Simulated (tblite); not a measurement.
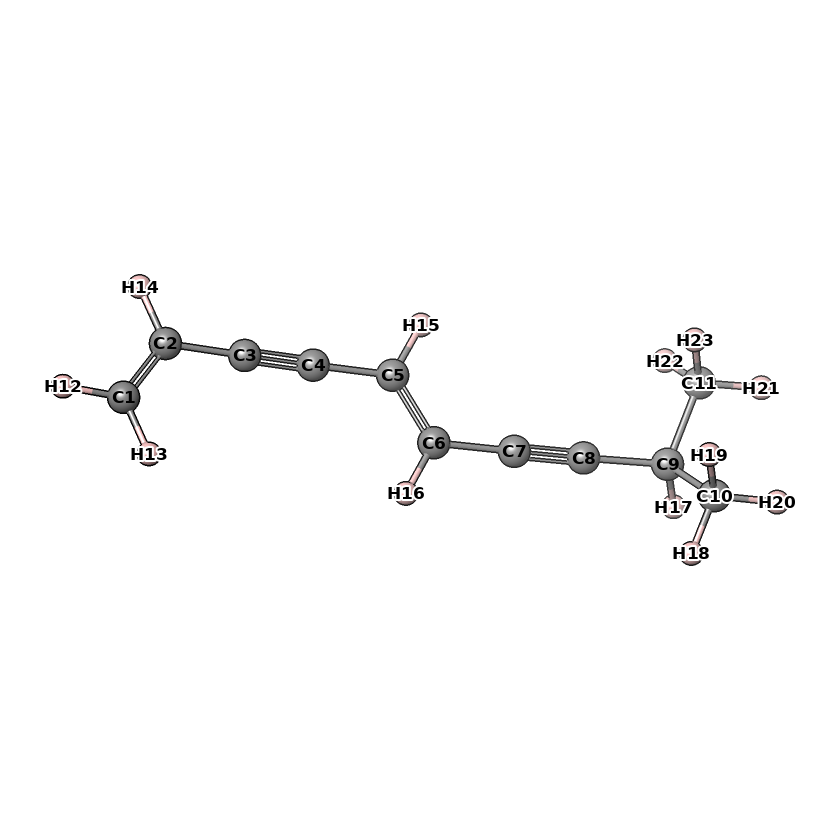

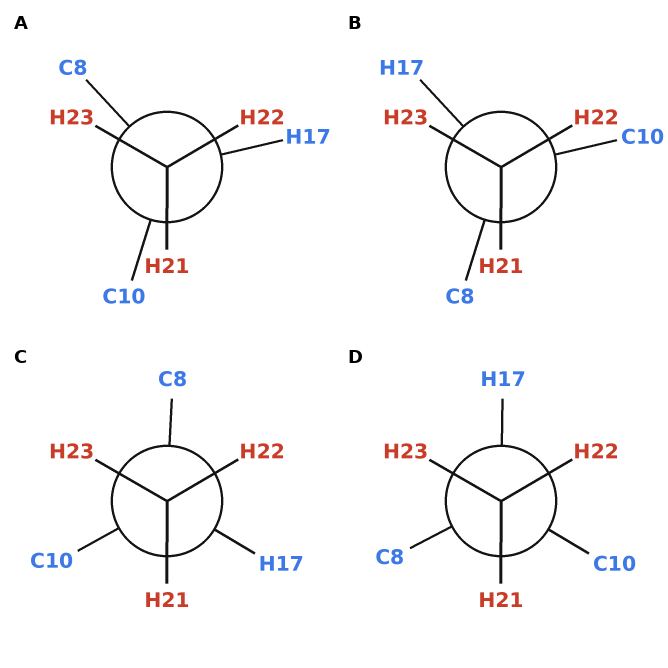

Depth is shown by fading: the farther an atom, the more it takes the colour of the background. Bonds that would overlap in a projection are set slightly apart. The geometry was computed by an optimisation with GFN2-xTB. A GFN2-xTB frequency run at this geometry shows a minimum.

> Which Newman projection shows the view along C11–C9, with C11 in front?

C. The torsion angle H21–C11–C9–C10 is 61°, synclinal (gauche).

Run time: the GFN2-xTB harmonic vibrations run behind this (23 atoms in its input) took 2.7 s of wall time on 2 threads of Intel Xeon at 2.5 GHz, with a peak memory of 0.18 GiB. The host was shared, so the time is rough.
